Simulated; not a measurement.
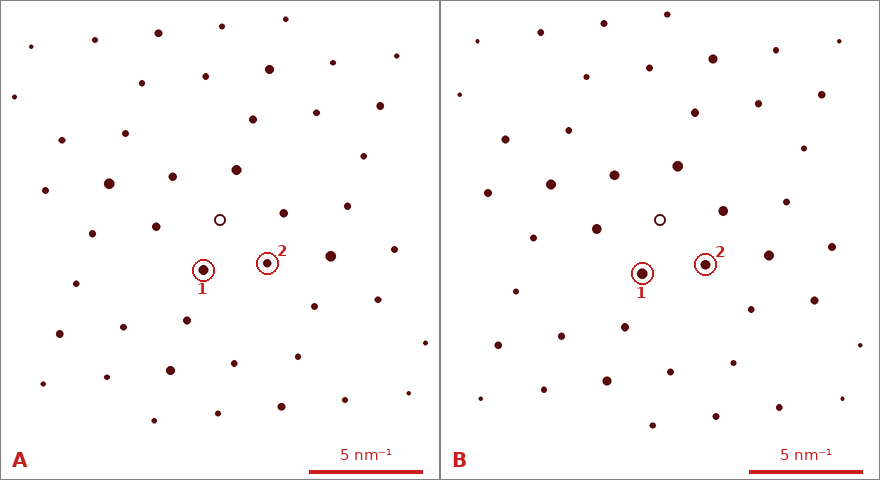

Kinematic electron diffraction patterns (120 kV, B = 0.5 Å², same scale) along [011] of the run's own cell, for the start and the end of one relaxation of BiP with DFT PBE, scalar-relativistic, plane waves, PAW. k mesh 8×8×6. The start is a generated model structure, and the relaxation ends in the nearest stationary point of its symmetry, not necessarily the ground state. Spot 1 is -1 0 0 and spot 2 is 0 -1 1 in both.

Start structure:

```yaml
crystal:
  lattice:
    - [4.58522, 0.00000, 0.00000]
    - [-2.29261, 3.97091, 0.00000]
    - [0.00000, 0.00000, 7.50953]
  atoms:
    - { symbol: Bi, position: [0.66667, 0.33333, 0.00000] }
    - { symbol: Bi, position: [0.33333, 0.66667, 0.50000] }
    - { symbol: P, position: [0.66667, 0.33333, 0.62520] }
    - { symbol: P, position: [0.33333, 0.66667, 0.12520] }
```

> Which pattern belongs to the start structure, and which to the relaxed one?

B is the start: its cell gives d(1) = 3.971 Å, d(2) = 3.510 Å and an angle of 63.8°. A is the relaxed structure, with d(1) = 4.248 Å (+7.0 %), d(2) = 3.499 Å (-0.3 %) and 65.7°.

> Name reflections whose intensity changes strongly on relaxation.

1 -3 3 goes from 35 to 17 % of the strongest spot; 0 1 -1 goes from 81 to 49 % of the strongest spot.

> Summarise the relaxation behind the change.

The volume changed by -5.9 % to 32.16 Å³ an atom; with the mean shift removed, the atoms moved by up to 0.20 Å relative to the cell; the space group stayed P6_3mc (No. 186); the free energy fell by 61 meV an atom. Relaxed cell: a = 4.905 Å, b = 4.905 Å, c = 6.174 Å, α = 90.00°, β = 90.00°, γ = 120.00°.

The PBE cell relaxation behind this (4 atoms in its input) took 76 s of wall time on 2 threads of Arm Neoverse V2, with a peak memory of 0.43 GiB. Launch command: `dft run input.yaml --threads 2 --pin off --max-ram 2662MiB --backend cpu --events-out ev --progress --plain --runs-dir out`. The host was shared, so the time is rough. The program was a development build.
